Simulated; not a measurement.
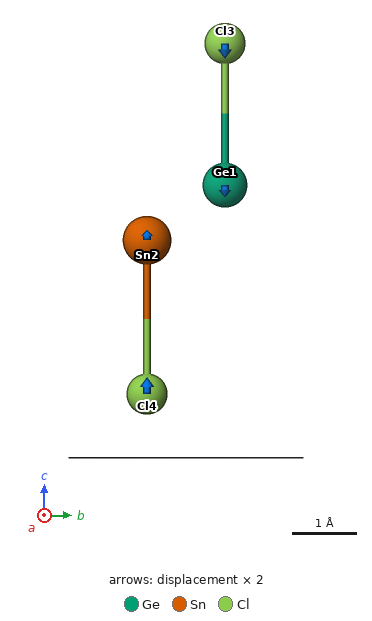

This is a relaxation of a slab of composition SnGeCl2 (coarse preliminary run). The starting structure is drawn; blue arrows show the displacements (the part carried along by the change of the cell is left out), 2 times their true length.

Style: ball-and-stick. Shown: the 2 × 1 repeat of the cell, outlined in the plane, without the vacuum, along the a axis.

Method: DFT PBE+D3(BJ), scalar-relativistic, plane waves, PAW. (plane-wave cutoff 420 eV; k-point mesh 6 × 6 × 1; occupations gaussian; smearing width 0.1 eV; no spin polarisation; cell and atoms relaxed; force threshold 0.05 eV/Å; at most 80 steps)

Which element moves most?

Chlorine: up to 0.13 Å, against 0.10 Å for germanium.

Describe the change and its energy.

The atom that moves furthest relative to the cell and the layer's centre is Cl4 (0.13 Å along the normal (+c)). By element the largest moves are Cl 0.13 Å, Ge 0.10 Å, Sn 0.08 Å. In the plane the drawn cell goes a 8.459 → 9.055 Å (+7.0 %), b 4.229 → 4.527 Å (+7.0 %). Some distances before and after: Sn2–Cl4 2.410 → 2.359 Å, Ge1–Cl3 2.220 → 2.196 Å. After 6 accepted moves (8 points after the start) the energy has fallen by 0.218 eV per cell of the calculation. The largest force component goes from 0.8 to 0.0025 eV/Å. At 2 points the geometry stayed and the basis and grid were re-selected for the new cell (energy shift of 3.3 meV per cell of the calculation at most each time). The program noted that it reset the height of the cell.

Time and hardware: the PBE+D3(BJ) cell relaxation behind this (4 atoms in its input) took 92 s of wall time on one thread (processor not recorded). The program was a development build.
